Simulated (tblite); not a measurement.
# C$_{6}$H$_{10}$GeOS: geometry relaxation (part 1 of 3)

C$_{6}$H$_{10}$GeOS, computed with GFN2-xTB geometry optimisation, gas phase (tblite 0.8.0).

It belongs to a series of runs on one base structure; here: H on C replaced by CH3.

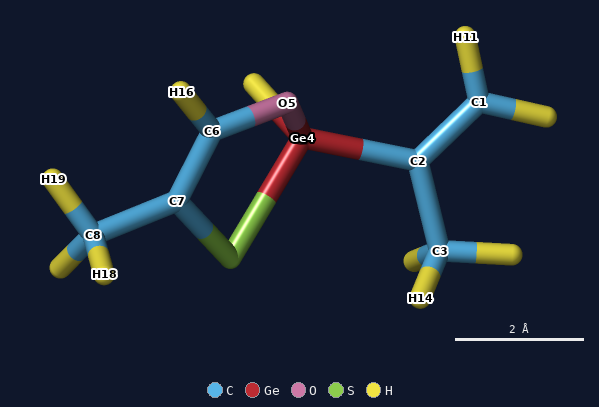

Figure 1. The structure as given in the input (stick view, seen at a tilt; atoms are numbered from 1 in the order of the input). Sticks mark near contacts.

### Input file
```
{"job": {"kind": "relax", "xc": "GFN2-xTB", "basis": "xTB"}, "charge": 0, "multiplicity": 1}
C     -3.011400    -1.316100    -0.275000
C     -2.184000    -0.279500    -0.415800
C     -2.693200     1.108900    -0.179800
Ge    -0.354400    -0.474800    -0.869100
O      0.620400    -1.428300     0.348300
C      1.889900    -0.966200     0.452200
C      2.195500     0.265000     0.224600
C      3.613300     0.812100     0.352700
S      0.863800     1.335000    -0.261100
H     -4.075600    -1.179300    -0.006500
H     -2.669300    -2.326900    -0.431100
H     -2.786000     1.602400    -1.172900
H     -3.752500     1.023800     0.212300
H     -2.116100     1.658900     0.553900
H     -0.093200    -0.883200    -2.301000
H      2.703700    -1.695600     0.771700
H      3.697400     1.607100    -0.420000
H      3.827600     1.135700     1.368400
H      4.314400     0.010200     0.055700
```

The first line tells a small driver script what to run in tblite; the rest is the geometry in Å.

Hardware: 1 CPU thread, shared host.

Run as:
```bash
OMP_NUM_THREADS=1 python <driver script> task.json out
```

### What the program printed
```
step      E/eV     max force
  0    -738.99356    3.034
  1    -739.21236    2.320
  2    -739.31857    0.707
  3    -739.36918    0.649
  4    -739.41021    0.488
  5    -739.43419    0.380
  6    -739.44926    0.369
  7    -739.46145    0.267
  8    -739.47463    0.276
  9    -739.48448    0.274
 10    -739.49334    0.211
 11    -739.49935    0.178
 12    -739.50296    0.165
 13    -739.50615    0.155
 14    -739.50979    0.212
 15    -739.51398    0.215
 16    -739.51823    0.166
 17    -739.52198    0.158
 18    -739.52571    0.205
 19    -739.53035    0.215
 20    -739.53608    0.219
 21    -739.54161    0.184
 22    -739.54589    0.153
 23    -739.54966    0.202
 24    -739.55429    0.262
 25    -739.55963    0.273
 26    -739.56409    0.173
 27    -739.56717    0.119
 28    -739.56998    0.152
 29    -739.57368    0.246
 30    -739.57799    0.269
 31    -739.58153    0.187
 32    -739.58364    0.127
 33    -739.58502    0.107
 34    -739.58644    0.140
 35    -739.58805    0.143
 36    -739.58970    0.126
 37    -739.59133    0.153
 38    -739.59298    0.132
 39    -739.59457    0.117
 40    -739.59599    0.108
 41    -739.59735    0.091
 42    -739.59881    0.108
 43    -739.60053    0.113
 44    -739.60239    0.120
 45    -739.60440    0.126
 46    -739.60639    0.112
 47    -739.60843    0.104
 48    -739.61041    0.106
 49    -739.61218    0.112
 50    -739.61354    0.091
 51    -739.61464    0.068
 52    -739.61559    0.077
 53    -739.61655    0.072
 54    -739.61757    0.094
 55    -739.61870    0.107
 56    -739.61991    0.100
 57    -739.62127    0.114
 58    -739.62240    0.092
 59    -739.62327    0.065
 60    -739.62395    0.065
 61    -739.62466    0.073
 62    -739.62550    0.073
 63    -739.62643    0.066
 64    -739.62724    0.072
 65    -739.62793    0.059
 66    -739.62858    0.067
 67    -739.62940    0.074
 68    -739.63028    0.079
 69    -739.63134    0.079
 70    -739.63234    0.076
 71    -739.63344    0.065
 72    -739.63433    0.073
 73    -739.63533    0.081
 74    -739.63638    0.092
 75    -739.63761    0.078
 76    -739.63868    0.078
 77    -739.64007    0.087
 78    -739.64157    0.128
 79    -739.64368    0.169
 80    -739.64573    0.134
 81    -739.64731    0.061
 82    -739.64797    0.071
 83    -739.64848    0.066
 84    -739.64883    0.066
 85    -739.64916    0.040
 86    -739.64936    0.033
 87    -739.64950    0.029
 88    -739.64965    0.030
 89    -739.64987    0.038
 90    -739.65012    0.034
 91    -739.65036    0.029
 92    -739.65052    0.020
 93    -739.65060    0.030
 94    -739.65066    0.017
 95    -739.65073    0.017
 96    -739.65080    0.016
 97    -739.65082    0.011
 98    -739.65084    0.009
 99    -739.65086    0.011
100    -739.65089    0.017
101    -739.65092    0.016
102    -739.65096    0.016
103    -739.65101    0.017
104    -739.65108    0.020
105    -739.65119    0.026
106    -739.65132    0.035
107    -739.65147    0.033
108    -739.65159    0.028
109    -739.65169    0.030
110    -739.65179    0.031
111    -739.65191    0.031
112    -739.65207    0.032
113    -739.65227    0.033
114    -739.65253    0.036
115    -739.65281    0.041
116    -739.65311    0.044
117    -739.65350    0.048
118    -739.65402    0.070
119    -739.65440    0.075
120    -739.65502    0.064
121    -739.65544    0.040
122    -739.65591    0.042
123    -739.65619    0.045
124    -739.65651    0.050
125    -739.65677    0.049
126    -739.65708    0.054
127    -739.65794    0.089
128    -739.65859    0.079
129    -739.65948    0.071
130    -739.66021    0.055
131    -739.66090    0.073
132    -739.66165    0.081
133    -739.66243    0.074
134    -739.66296    0.082
135    -739.66345    0.095
136    -739.66385    0.069
137    -739.66440    0.079
138    -739.66527    0.062
139    -739.66647    0.129
140    -739.66726    0.074
141    -739.66809    0.126
142    -739.66917    0.076
143    -739.67050    0.070
144    -739.67182    0.105
145    -739.67201    0.291
146    -739.67394    0.172
147    -739.67504    0.089
148    -739.67631    0.060
149    -739.67863    0.121
150    -739.68056    0.174
151    -739.68211    0.218
152    -739.68365    0.137
153    -739.68513    0.084
154    -739.68594    0.248
155    -739.68693    0.086
156    -739.68804    0.083
157    -739.68906    0.096
158    -739.68980    0.112
159    -739.69073    0.093
160    -739.69143    0.108
161    -739.69257    0.062
162    -739.69373    0.132
163    -739.69447    0.055
164    -739.69494    0.043
165    -739.69528    0.061
166    -739.69566    0.040
167    -739.69618    0.044
168    -739.69692    0.053
169    -739.69740    0.045
170    -739.69801    0.062
171    -739.69847    0.055
172    -739.69882    0.084
173    -739.69916    0.070
174    -739.69948    0.131
175    -739.69981    0.087
176    -739.70050    0.072
177    -739.70179    0.100
178    -739.70395    0.165
179    -739.70613    0.195
180    -739.70854    0.160
181    -739.71354    0.196
182    -739.71679    0.115
183    -739.71956    0.149
184    -739.72146    0.146
185    -739.72291    0.116
186    -739.72434    0.106
187    -739.72560    0.103
188    -739.72643    0.153
189    -739.72791    0.064
190    -739.72893    0.041
191    -739.72953    0.059
192    -739.72989    0.065
193    -739.73030    0.051
194    -739.73073    0.051
195    -739.73092    0.032
196    -739.73113    0.036
197    -739.73132    0.036
198    -739.73154    0.039
199    -739.73177    0.042
200    -739.73198    0.061
201    -739.73218    0.065
202    -739.73237    0.049
203    -739.73259    0.036
204    -739.73280    0.033
205    -739.73304    0.044
206    -739.73326    0.038
207    -739.73347    0.036
208    -739.73360    0.031
209    -739.73372    0.023
210    -739.73380    0.026
211    -739.73389    0.022
212    -739.73394    0.016
213    -739.73396    0.012
214    -739.73397    0.009
```

### Trajectory as extended XYZ (Å, eV, eV/Å), 25 of the 215 frames kept, from step=0 to step=214
```
19
Properties=species:S:1:pos:R:3:forces:R:3 step=0 energy=-738.99356
C    -3.0114   -1.3161   -0.2750   -0.2380   0.2090   0.0140
C    -2.1840   -0.2795   -0.4158   -1.7700  -0.3140   0.7970
C    -2.6932    1.1089   -0.1798   -1.7730  -0.2360  -0.3790
Ge   -0.3544   -0.4748   -0.8691    1.4880   0.8440   0.5210
O     0.6204   -1.4283    0.3483   -0.2230  -0.8550  -0.4210
C     1.8899   -0.9662    0.4522    0.5920  -2.8270   0.9300
C     2.1955    0.2650    0.2246    1.5540   2.3370  -0.0730
C     3.6133    0.8121    0.3527   -0.6490  -0.2950  -1.2480
S     0.8638    1.3350   -0.2611   -0.0640   0.1470  -0.4150
H    -4.0756   -1.1793   -0.0065    0.7990  -0.1370  -0.1720
H    -2.6693   -2.3269   -0.4311   -0.0970  -0.0060   0.0010
H    -2.7860    1.6024   -1.1729    0.3980   0.0920   0.8110
H    -3.7525    1.0238    0.2123    1.0450   0.2080  -0.3090
H    -2.1161    1.6589    0.5539    0.2250   0.1420  -0.3190
H    -0.0932   -0.8832   -2.3010    0.1560  -0.3440  -0.3400
H     2.7037   -1.6956    0.7717   -1.3270   0.6510  -0.3570
H     3.6974    1.6071   -0.4200    0.1740  -0.2110   0.9050
H     3.8276    1.1357    1.3684   -0.0170   0.2230  -0.2750
H     4.3144    0.0102    0.0557   -0.2730   0.3730   0.3300
19
Properties=species:S:1:pos:R:3:forces:R:3 step=9 energy=-739.48448
C    -3.0255   -1.3513   -0.2658   -0.0190  -0.0090  -0.0100
C    -2.2493   -0.2856   -0.3617   -0.1150   0.0950   0.0080
C    -2.7628    1.1074   -0.1712    0.0780   0.0500   0.0260
Ge   -0.3260   -0.3995   -0.8402    0.0230   0.1860   0.1170
O     0.6415   -1.5070    0.2291    0.1880   0.0860   0.0200
C     1.8928   -1.0072    0.4605   -0.0240   0.0850  -0.1760
C     2.2262    0.2602    0.2241    0.0840  -0.1310   0.0000
C     3.6086    0.8162    0.3270   -0.0070  -0.0130   0.1060
S     0.9413    1.3736   -0.3286   -0.0340  -0.2360  -0.1360
H    -4.0717   -1.2374   -0.0189   -0.0040  -0.0890   0.0020
H    -2.6712   -2.3566   -0.4264    0.0490   0.0630   0.0310
H    -2.7502    1.6416   -1.1240   -0.0470  -0.0720   0.0250
H    -3.7791    1.0955    0.2220    0.0960   0.0620  -0.0190
H    -2.1061    1.6649    0.5018   -0.1040  -0.0770   0.0280
H    -0.0644   -0.9262   -2.2634   -0.0200  -0.0500  -0.0920
H     2.6149   -1.7426    0.7985   -0.1420   0.0630   0.0110
H     3.7323    1.6483   -0.3657   -0.0230  -0.1080   0.0250
H     3.8199    1.1884    1.3320   -0.0210  -0.0540  -0.0510
H     4.3189    0.0266    0.0785    0.0430   0.1500   0.0850
19
Properties=species:S:1:pos:R:3:forces:R:3 step=18 energy=-739.52571
C    -3.0340   -1.3528   -0.2590    0.0900   0.0030   0.0430
C    -2.2839   -0.2680   -0.3405    0.0780   0.0090  -0.0560
C    -2.7821    1.1266   -0.1553    0.0300  -0.0230   0.0190
Ge   -0.3437   -0.3896   -0.8561   -0.0620   0.1260   0.0100
O     0.6481   -1.5060    0.1792    0.0670   0.0510  -0.0150
C     1.8980   -1.0201    0.4190   -0.0110  -0.0050   0.0530
C     2.2605    0.2353    0.1804    0.0340  -0.0070  -0.0210
C     3.6269    0.8172    0.3514   -0.0510  -0.0020   0.0140
S     1.0003    1.3486   -0.4491    0.0230  -0.1990  -0.0450
H    -4.0867   -1.3075   -0.0166    0.0510   0.0260   0.0010
H    -2.6125   -2.3312   -0.4116   -0.0280  -0.0620  -0.0130
H    -2.7537    1.6446   -1.1153   -0.0190   0.0390   0.0590
H    -3.7966    1.1475    0.2363   -0.0100  -0.0400  -0.0330
H    -2.1247    1.6596    0.5311   -0.0010   0.0600   0.0000
H    -0.1203   -0.9507   -2.2810   -0.0880  -0.0230  -0.0220
H     2.5741   -1.7583    0.8303    0.0000   0.0350  -0.0250
H     3.7381    1.6424   -0.3489    0.0880  -0.0020   0.0530
H     3.7842    1.1978    1.3611   -0.0950   0.0330  -0.0110
H     4.3983    0.0739    0.1523   -0.0970  -0.0200  -0.0110
19
Properties=species:S:1:pos:R:3:forces:R:3 step=27 energy=-739.56717
C    -2.9733   -1.3468   -0.2396   -0.0020   0.0340   0.0550
C    -2.2563   -0.2385   -0.3249    0.0290   0.0090  -0.0610
C    -2.7915    1.1437   -0.1275   -0.0100  -0.0340   0.0410
Ge   -0.3477   -0.3833   -0.9142    0.0090   0.0550  -0.0630
O     0.6597   -1.4976    0.1129    0.0080  -0.0220  -0.1170
C     1.9072   -1.0272    0.3870   -0.0850   0.0420   0.0300
C     2.2954    0.2107    0.1009   -0.0050  -0.0060  -0.0290
C     3.6244    0.8222    0.3930   -0.0040  -0.0190   0.0040
S     1.1032    1.2900   -0.6835   -0.0440  -0.0600  -0.0040
H    -4.0216   -1.3328    0.0170   -0.0390   0.0540   0.0290
H    -2.5439   -2.3226   -0.4033    0.0490   0.0610  -0.0120
H    -2.7723    1.6951   -1.0701    0.0460  -0.0730   0.0400
H    -3.8139    1.1257    0.2421   -0.0340  -0.0450   0.0130
H    -2.1697    1.6889    0.5829    0.0230  -0.0080  -0.0080
H    -0.3278   -1.0048   -2.3323    0.0560  -0.0500   0.0240
H     2.5421   -1.7606    0.8689   -0.0120   0.1080  -0.0240
H     3.8190    1.6427   -0.2936   -0.0370  -0.0040   0.0000
H     3.6399    1.2184    1.4085    0.0540   0.0030   0.0000
H     4.4172    0.0862    0.2836   -0.0020  -0.0450   0.0800
19
Properties=species:S:1:pos:R:3:forces:R:3 step=36 energy=-739.58970
C    -2.9319   -1.3294   -0.2136   -0.0020   0.0070   0.0220
C    -2.2265   -0.2173   -0.3201    0.0590  -0.0230  -0.1090
C    -2.7888    1.1455   -0.0978    0.0130  -0.0290   0.0090
Ge   -0.3487   -0.3757   -0.9997    0.0920   0.0280  -0.0210
O     0.6715   -1.5023   -0.0056   -0.0120  -0.0310   0.0390
C     1.8832   -1.0089    0.3538   -0.0250   0.0030  -0.0020
C     2.2873    0.2214    0.0640    0.0080  -0.0050  -0.0220
C     3.6049    0.8160    0.4301    0.0170   0.0290   0.0020
S     1.1488    1.2698   -0.8286   -0.0700  -0.0210  -0.0150
H    -3.9707   -1.3065    0.0776   -0.0330  -0.0560   0.0480
H    -2.4963   -2.2966   -0.4037   -0.0120  -0.0030   0.0070
H    -2.7702    1.7044   -1.0343    0.0050   0.0170   0.0380
H    -3.8148    1.0776    0.2572   -0.0090   0.0620   0.0230
H    -2.1888    1.6921    0.6285    0.0120   0.0160   0.0050
H    -0.3930   -1.0858   -2.3663    0.0340   0.0110  -0.0400
H     2.5035   -1.7085    0.8975   -0.0440  -0.0180  -0.0070
H     3.8595    1.6138   -0.2612   -0.0040   0.0270  -0.0410
H     3.5738    1.2379    1.4339   -0.0130   0.0240   0.0350
H     4.3875    0.0616    0.3962   -0.0180  -0.0370   0.0290
19
Properties=species:S:1:pos:R:3:forces:R:3 step=45 energy=-739.60440
C    -2.8995   -1.3294   -0.1902   -0.0140   0.0070   0.0080
C    -2.2150   -0.2122   -0.3691    0.0840  -0.0450   0.0120
C    -2.7620    1.1482   -0.0826    0.0160  -0.0330  -0.0160
Ge   -0.3457   -0.3919   -1.0950    0.0480   0.1130   0.0290
O     0.6553   -1.4975   -0.0572   -0.0600  -0.0250   0.0070
C     1.8497   -0.9920    0.3394   -0.0420  -0.0470  -0.0300
C     2.2640    0.2324    0.0383   -0.0150  -0.0060   0.0470
C     3.5713    0.8210    0.4512    0.0110  -0.0080   0.0160
S     1.1507    1.2595   -0.9112   -0.0310  -0.0340  -0.0090
H    -3.9111   -1.3200    0.1866   -0.0290   0.0060   0.0210
H    -2.4801   -2.2994   -0.4035    0.0330   0.0290  -0.0190
H    -2.7563    1.7525   -0.9887    0.0120   0.0020  -0.0310
H    -3.7816    1.0779    0.2898   -0.0220   0.0060   0.0060
H    -2.1561    1.6685    0.6586    0.0800  -0.0530  -0.0010
H    -0.3562   -1.1232   -2.4551   -0.0110   0.0260   0.0220
H     2.4440   -1.6886    0.9156   -0.0100   0.0270  -0.0080
H     3.8872    1.5834   -0.2553   -0.0040  -0.0210  -0.0420
H     3.5077    1.2824    1.4361   -0.0890   0.0500   0.0190
H     4.3240    0.0376    0.4999    0.0410   0.0030  -0.0290
```

Time and hardware: the GFN2-xTB geometry optimisation behind this (19 atoms in its input) took 3.4 s (wall time) on one thread of Arm Neoverse N1, with a peak memory of 0.18 GiB. The machine was shared with other jobs, which can slow a run.
